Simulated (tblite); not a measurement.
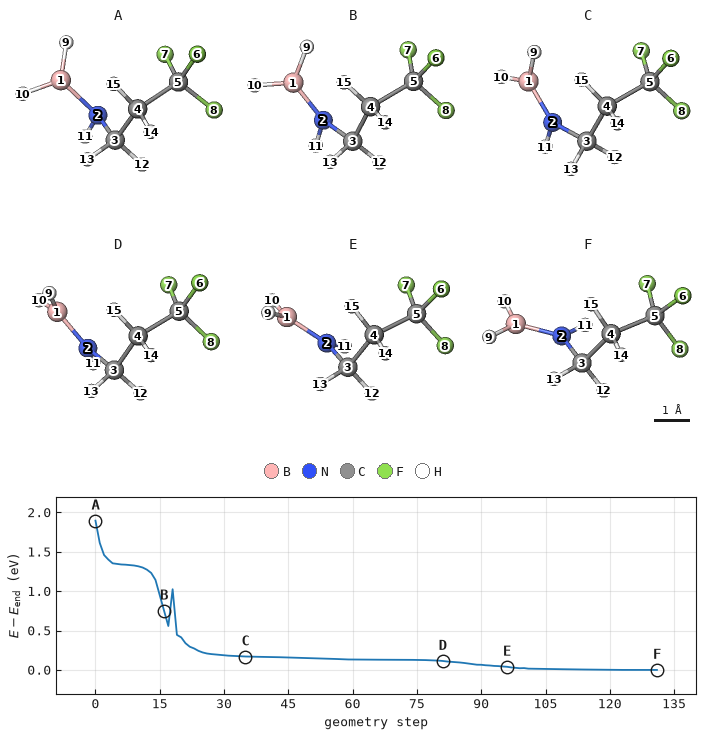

Frames of a relaxation of C$_{3}$H$_{7}$BF$_{3}$N, marked on the history of the run. The picture is a ball-and-stick view, seen at a tilt.

All numbers below come from tblite 0.8.0, GFN2-xTB geometry optimisation, gas phase. 

Describe the path.

Answer. The atom that moves furthest after the best rigid fit is H9 (2.51 Å). By element the largest moves are H 2.51 Å, B 0.68 Å, F 0.60 Å, N 0.35 Å, C 0.24 Å. Some distances before and after: B1–N2 1.522 → 1.379 Å, C5–F6 1.404 → 1.343 Å, C5–F7 1.394 → 1.342 Å, C5–F8 1.378 → 1.343 Å. Among the angles between lasting bonds that change: B1–N2–C3 113.5° → 126.9°, B1–N2–H11 108.2° → 120.3°, H9–B1–H10 116.4° → 122.4°. After 131 geometry steps the energy has fallen by 1.895 eV. From step 0 to 16: H9 moves most (0.78 Å), energy −1.143 eV. From step 16 to 35: H10 moves most (0.59 Å), energy −0.582 eV. From step 35 to 81: H11 moves most (0.65 Å), energy −0.057 eV. From step 81 to 96: H9 moves most (0.72 Å), energy −0.074 eV. From step 96 to 131: H9 moves most (0.83 Å), energy −0.040 eV.

```json
{"step": "0", "E − E(0), eV": "0.0000"}
{"step": "1", "E − E(0), eV": "-0.2831"}
{"step": "2", "E − E(0), eV": "-0.4361"}
{"step": "3", "E − E(0), eV": "-0.4943"}
{"step": "4", "E − E(0), eV": "-0.5417"}
{"step": "5", "E − E(0), eV": "-0.5495"}
{"step": "6", "E − E(0), eV": "-0.5564"}
{"step": "7", "E − E(0), eV": "-0.5591"}
{"step": "8", "E − E(0), eV": "-0.5636"}
{"step": "9", "E − E(0), eV": "-0.5694"}
{"step": "10", "E − E(0), eV": "-0.5796"}
{"step": "16", "E − E(0), eV": "-1.1428"}
{"step": "23", "E − E(0), eV": "-1.6222"}
{"step": "29", "E − E(0), eV": "-1.7042"}
{"step": "35", "E − E(0), eV": "-1.7247"}
{"step": "42", "E − E(0), eV": "-1.7326"}
{"step": "48", "E − E(0), eV": "-1.7413"}
{"step": "55", "E − E(0), eV": "-1.7531"}
{"step": "61", "E − E(0), eV": "-1.7638"}
{"step": "67", "E − E(0), eV": "-1.7655"}
{"step": "74", "E − E(0), eV": "-1.7675"}
{"step": "80", "E − E(0), eV": "-1.7769"}
{"step": "86", "E − E(0), eV": "-1.8066"}
{"step": "93", "E − E(0), eV": "-1.8443"}
{"step": "99", "E − E(0), eV": "-1.8736"}
{"step": "106", "E − E(0), eV": "-1.8850"}
{"step": "112", "E − E(0), eV": "-1.8883"}
{"step": "118", "E − E(0), eV": "-1.8929"}
{"step": "125", "E − E(0), eV": "-1.8952"}
{"step": "131", "E − E(0), eV": "-1.8954"}
```

Time and hardware: the GFN2-xTB geometry optimisation behind this (15 atoms in its input) took 0.52 s (wall time) on one thread of AMD EPYC 9R45, with a peak memory of 0.18 GiB. The host was shared, so the time is rough.
